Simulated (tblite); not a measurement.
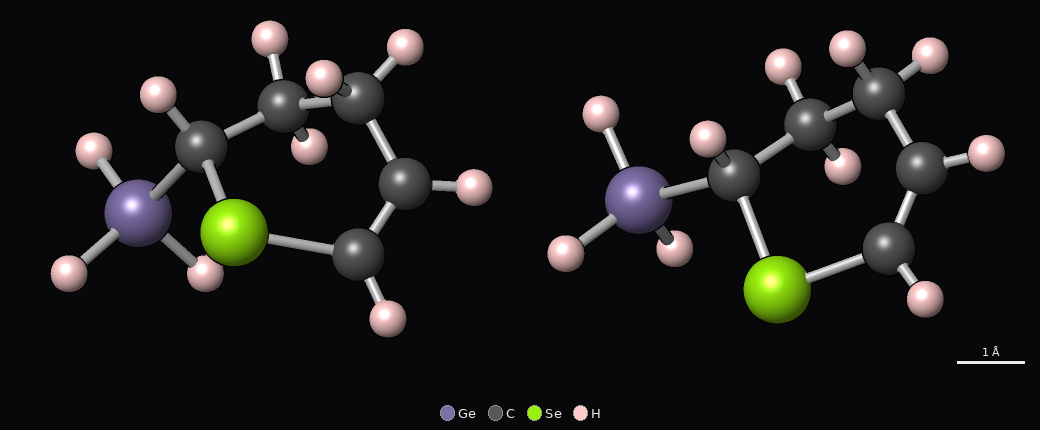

Two geometries of C5H10GeSe, drawn at one scale. One is the start of a relaxation, the other its converged end. A ball-and-stick model, seen from a free direction.

Computed with tblite 0.8.0, GFN2-xTB geometry optimisation, gas phase. 

### Which one is relaxed?

The right one is the relaxed one. The energy falls by 42.9 kJ/mol in 138 geometry steps. The Se atom moves most after the best rigid fit: 1.21 Å. By element the largest moves are Se 1.21 Å, H 1.16 Å, C 0.49 Å, Ge 0.36 Å. Some distances before and after: C–Se 2.917 → 3.350 Å, Ge–H 1.569 → 1.493 Å, Ge–H 1.546 → 1.492 Å, C–Se 1.935 → 1.892 Å. Among the angles between lasting bonds that change: C–C–Se 115.0° → 126.4°, Se–C–H 122.2° → 112.1°, C–C–C 119.0° → 126.3°. Among other motions, torsion angles change about C–Se by about 55°, C–Se by about 40°, C–C by about 40°.

Timing: the GFN2-xTB geometry optimisation behind this (17 atoms in its input) took 0.93 s of wall time on one thread of Arm Neoverse V2, with a peak memory of 0.18 GiB. The host was shared with other jobs, which can slow a run.
